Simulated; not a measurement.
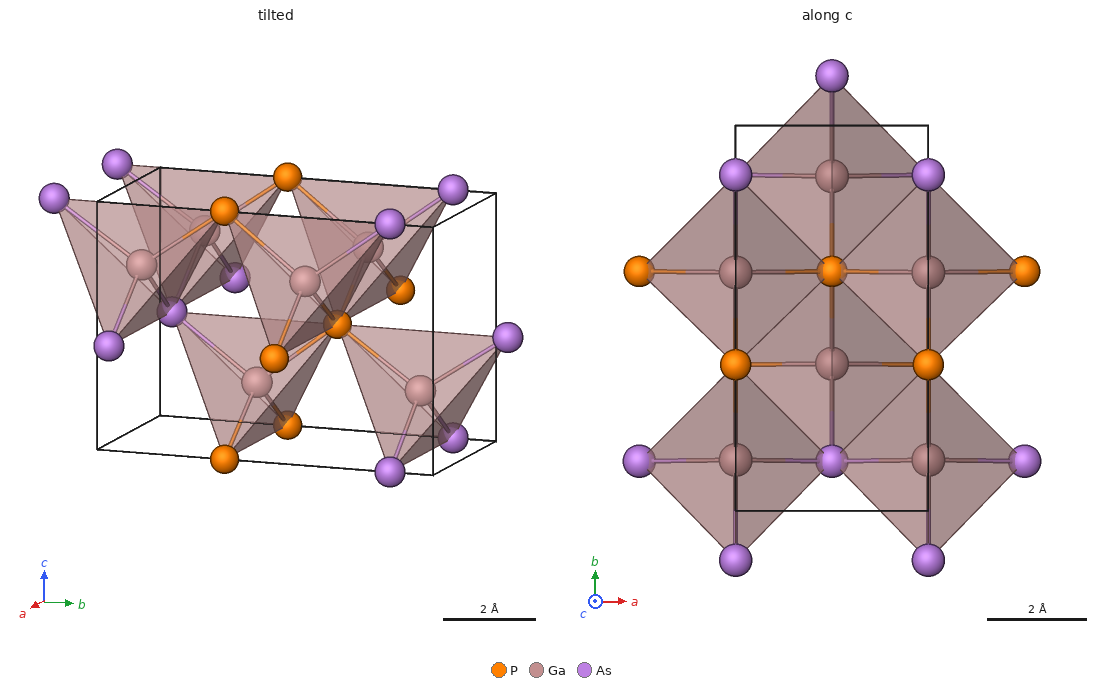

The figure gives a polyhedral picture of the atoms, viewed slightly off an axis and along the c axis. The wireframe shows the conventional unit cell. Some neighbours outside the box are added.

Ga2AsP, space group Pmn2_1 (No. 31), a = 3.93 Å, b = 7.86 Å, c = 5.55 Å, α = 90.00°, β = 90.00°, γ = 90.00°.

The numbers come from an electronic-structure code, difference of finished runs, DFT, r2SCAN, plane waves, PAW, using a basis cut at 500 eV.

**What does the calculation say: metal or gapped?**

A semiconductor at this level, with a gap of 1.58 eV.

Its origin is a structure type filled with these elements by a generator (whether the compound takes this form wasn't checked). Earlier steps of the study, as a rule a relaxation of our own, may have changed the cell and positions, so they can lie some per cent off the listed ones. The program was used for an electronic-structure calculation on it.
